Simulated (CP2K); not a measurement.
# CH8AlFSi2 (SMILES [CH3][AlH][SiH](F)[SiH3]) at MNDOD

What is the energy difference between two shapes of CH8AlFSi2 at MNDOD? 

The results are computed with CP2K 2026.2.

5 further runs of the same task are left out: 2 that didn't finish, 3 set aside as unsound or not needed.

**1. Starting point**

CH8AlFSi2: 13 atoms, total charge 0, spin state singlet. As SMILES, `[CH3][AlH][SiH](F)[SiH3]`. Geometry: a rough force-field guess. This is one conformer, not always the lowest.

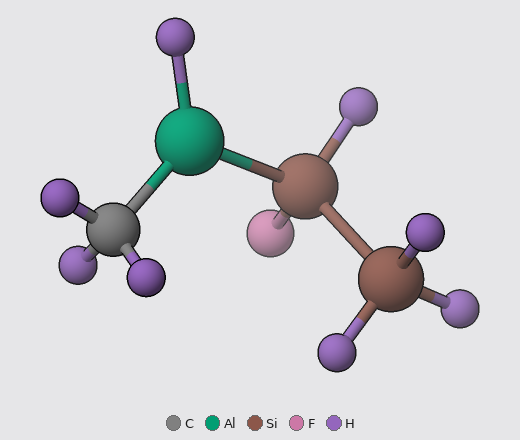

The structure, seen from a chosen angle (carbon grey, aluminium teal, silicon brown, fluorine pink, hydrogen purple).

**2. The energy at MNDOD**

molecule.xyz

```xyz
13

C     -2.193300     0.726800     0.474700
Al    -0.431700     0.787800     1.280100
Si     1.427600     0.437100    -0.097000
F      1.617700     1.656600    -1.257600
Si     1.256100    -1.557700    -1.098200
H     -2.417300    -0.197000    -0.018600
H     -2.282500     1.575300    -0.297200
H     -2.966400     0.959900     1.242800
H     -0.252300     1.035100     2.894000
H      2.682800     0.457300     0.760500
H      0.011900    -1.562400    -1.861900
H      1.201400    -2.595300    -0.039800
H      2.366300    -1.758400    -1.967200
```

run.inp

```
&GLOBAL
  PROJECT run
  RUN_TYPE ENERGY
  PRINT_LEVEL MEDIUM
&END GLOBAL

&FORCE_EVAL
  METHOD QS
  &DFT
    &QS
      METHOD MNDOD
      EPS_DEFAULT 1.0E-10
      &SE
        &COULOMB
          CUTOFF [angstrom] 50
          RC_RANGE [angstrom] 0
        &END COULOMB
        &EXCHANGE
          CUTOFF [angstrom] 50
          RC_RANGE [angstrom] 0
        &END EXCHANGE
      &END SE
    &END QS
    &POISSON
      PERIODIC NONE
      POISSON_SOLVER ANALYTIC
    &END POISSON
    ! SCF settings
    &SCF
      SCF_GUESS ATOMIC
      EPS_SCF 1.0E-06
      MAX_SCF 30
      &OT
        MINIMIZER DIIS
        PRECONDITIONER FULL_SINGLE_INVERSE
      &END OT
      &OUTER_SCF
        EPS_SCF 1.0E-06
        MAX_SCF 8
      &END OUTER_SCF
    &END SCF
    &PRINT
      &MOMENTS
        PERIODIC F
        REFERENCE COM
        MAX_MOMENT 1
      &END MOMENTS
      &MO_CUBES
        NLUMO 5
        NHOMO -1
        WRITE_CUBE F
      &END MO_CUBES
      &HIRSHFELD OFF
      &END HIRSHFELD
    &END PRINT
  &END DFT
  ! atoms, cell and kinds
  &SUBSYS
    &CELL
      ABC 15.6 14.3 14.9
      PERIODIC NONE
    &END CELL
    &TOPOLOGY
      COORD_FILE_NAME molecule.xyz
      COORD_FILE_FORMAT XYZ
      &CENTER_COORDINATES
      &END CENTER_COORDINATES
    &END TOPOLOGY
  &END SUBSYS
&END FORCE_EVAL
```

Command:

```console
OMP_NUM_THREADS=1 cp2k.psmp -i run.inp > run.out 2>&1
```

What it wrote (excerpt; [...] marks lines left out):

```text
CP2K| version string:                                       CP2K version 2026.2
[...]
 GLOBAL| Method name                                                        CP2K
[...]
 GLOBAL| Run type                                                         ENERGY
[...]
                             - Atoms:                                         13
[...]
                             - Spherical basis functions:                     43
[...]
 Number of electrons:                                                         30
[...]
     1 OT DIIS     0.80E-01    0.0     0.27759501       -27.7093796624 -2.77E+01
[...]
    21 OT DIIS     0.80E-01    0.0     0.00000072       -34.7132019627 -1.98E-10
  *** SCF run converged in    21 steps ***
  Core-core repulsion energy [eV]:                           1799.25933190233127
  Core Hamiltonian energy [eV]:                             -1489.75218357933295
  Two-electron integral energy [eV]:                        -2508.20282364159220
  Electronic energy [eV]:                                   -2743.85359540012905
  Total energy [eV]:                                         -944.59426349779778
  Atomic reference energy [eV]:                               940.66997815620095
  Heat of formation [kcal/mol]:                               -90.49617699590941
[...]
 SE_DIPOLE| Moment [Debye]          1.30541144       0.61672103       0.19961843
 SE_DIPOLE| Derivative [a.u.]       0.00000000       0.00000000       0.00000000
 *** WARNING in qs_scf_post_se.F:140 :: Printing of MO cube files not ***
 *** implemented for Semi-Empirical method.                           ***
 ENERGY| Total FORCE_EVAL ( QS ) energy [hartree]            -34.713201962722223
[...]
```

Wall time 0.95 s (1 thread of Arm Neoverse N1, shared host); peak memory 0.14 GiB.

**3. The distorted shape, same level**

molecule.xyz

```xyz
13

C     -2.073056     0.692194     0.458706
Al    -0.345169     0.797331     1.379195
Si     1.545011     0.454987     0.009382
F      1.619227     1.766915    -1.270327
Si     1.357245    -1.674802    -1.103677
H     -2.362495    -0.283814     0.056684
H     -2.365584     1.536247    -0.201387
H     -2.878002     0.992612     1.206596
H     -0.239902     0.932997     2.998661
H      2.737413     0.552258     0.792836
H      0.038074    -1.553915    -1.871855
H      1.191390    -2.666384     0.003919
H      2.247152    -1.787728    -1.919755
```

molecule.inp

```
&GLOBAL
 PROJECT molecule
 RUN_TYPE ENERGY
 PRINT_LEVEL MEDIUM
&END GLOBAL

&FORCE_EVAL
 METHOD QS
 &DFT
  &QS
   METHOD MNDOD
   EPS_DEFAULT 1.0E-10
   &SE
    &COULOMB
     CUTOFF [angstrom] 50
     RC_RANGE [angstrom] 0
    &END COULOMB
    &EXCHANGE
     CUTOFF [angstrom] 50
     RC_RANGE [angstrom] 0
    &END EXCHANGE
   &END SE
  &END QS
  # no periodic images
  &POISSON
   PERIODIC NONE
   POISSON_SOLVER ANALYTIC
  &END POISSON
  # self-consistent field
  &SCF
   SCF_GUESS ATOMIC
   EPS_SCF 1.0E-06
   MAX_SCF 30
   &OT
    MINIMIZER DIIS
    PRECONDITIONER FULL_SINGLE_INVERSE
   &END OT
   &OUTER_SCF
    EPS_SCF 1.0E-06
    MAX_SCF 8
   &END OUTER_SCF
  &END SCF
  # extra output
  &PRINT
   &MOMENTS
    PERIODIC F
    REFERENCE COM
    MAX_MOMENT 1
   &END MOMENTS
   &MO_CUBES
    NLUMO 5
    NHOMO -1
    WRITE_CUBE F
   &END MO_CUBES
   &HIRSHFELD OFF
   &END HIRSHFELD
  &END PRINT
 &END DFT
 &SUBSYS
  &CELL
   ABC 15.6 14.4 14.9
   PERIODIC NONE
  &END CELL
  &TOPOLOGY
   COORD_FILE_NAME molecule.xyz
   COORD_FILE_FORMAT XYZ
   &CENTER_COORDINATES
   &END CENTER_COORDINATES
  &END TOPOLOGY
 &END SUBSYS
&END FORCE_EVAL
```

Command:

```console
OMP_NUM_THREADS=1 cp2k.psmp -i molecule.inp -o molecule.out
```

What it wrote (excerpt; [...] marks lines left out):

```text
CP2K| version string:                                       CP2K version 2026.2
[...]
 GLOBAL| Method name                                                        CP2K
[...]
 GLOBAL| Run type                                                         ENERGY
[...]
                             - Atoms:                                         13
[...]
                             - Spherical basis functions:                     43
[...]
 Number of electrons:                                                         30
[...]
     1 OT DIIS     0.80E-01    0.0     0.27549763       -27.7685826305 -2.78E+01
[...]
    21 OT DIIS     0.80E-01    0.0     0.00000097       -34.6654871306 -3.86E-10
  *** SCF run converged in    21 steps ***
  Core-core repulsion energy [eV]:                           1766.76443043953896
  Core Hamiltonian energy [eV]:                             -1489.93011094743906
  Two-electron integral energy [eV]:                        -2440.26039275691346
  Electronic energy [eV]:                                   -2710.06030732589579
  Total energy [eV]:                                         -943.29587688635684
  Atomic reference energy [eV]:                               940.66997815620095
  Heat of formation [kcal/mol]:                               -60.55466806621630
[...]
 SE_DIPOLE| Moment [Debye]          0.41892720       1.70569990      -0.18528309
 SE_DIPOLE| Derivative [a.u.]       0.00000000       0.00000000       0.00000000
 *** WARNING in qs_scf_post_se.F:140 :: Printing of MO cube files not ***
 *** implemented for Semi-Empirical method.                           ***
 ENERGY| Total FORCE_EVAL ( QS ) energy [hartree]            -34.665487130639981
[...]
```

Wall time 0.97 s (1 thread of Arm Neoverse N1, shared host); peak memory 0.14 GiB.

**4. Summary of results**

Level: MNDOD.

| quantity | value |
| --- | --- |
| first shape: total energy | -34.71320 Eh |
| first shape: dipole moment | 1.46 D |
| first shape: heat of formation | -90.5 kcal/mol |
| distorted shape: total energy | -34.66549 Eh |
| distorted shape: dipole moment | 1.77 D |
| distorted shape: heat of formation | -60.6 kcal/mol |
| energy change with the atoms displaced | 1.298 eV |

**Reading.** With the atoms displaced the energy rises by 1.30 eV (125 kJ/mol). The first shape isn't relaxed at this level, so the change isn't measured from a minimum.
